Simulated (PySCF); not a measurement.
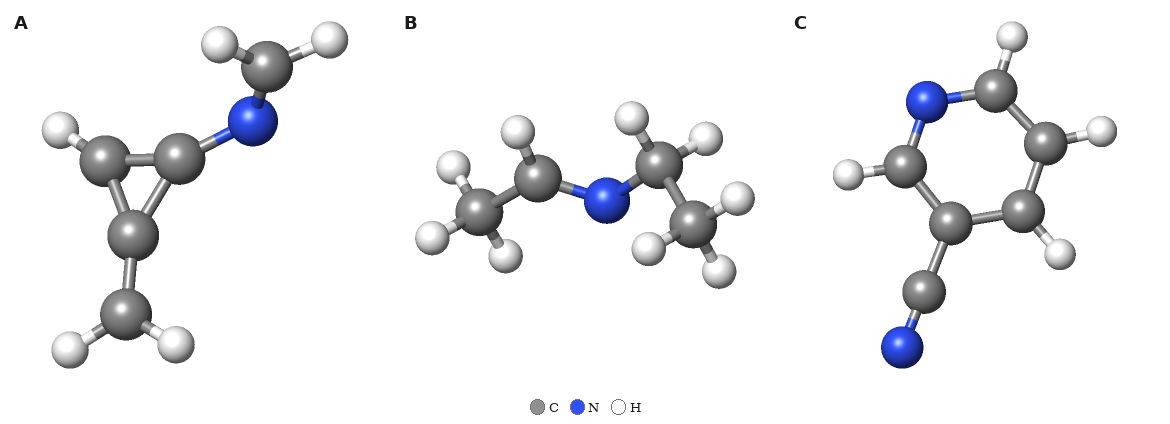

(Drawn from a calculation with PySCF.)

```xyz
12
charge 0, multiplicity 1
N     3.4531    0.8181   -0.2160
C     2.3422    0.4882   -0.1924
C     0.9722    0.0787   -0.1633
C    -0.0647    1.0209   -0.1468
C    -1.3734    0.5583   -0.1182
C    -1.5933   -0.8200   -0.1072
N    -0.6140   -1.7208   -0.1229
C     0.6368   -1.2862   -0.1503
H     0.1629    2.0887   -0.1563
H    -2.2150    1.2531   -0.1043
H    -2.6160   -1.2132   -0.0844
H     1.4315   -2.0400   -0.1630
```

Which picture belongs to the input above?

Answer. C. The file holds C6H4N2, `N#Cc1cccnc1`.

Cost: 3 timed runs behind this (inputs of 11 to 14 atoms) took 32 to 65 s of wall time each, on one thread (processor not recorded).
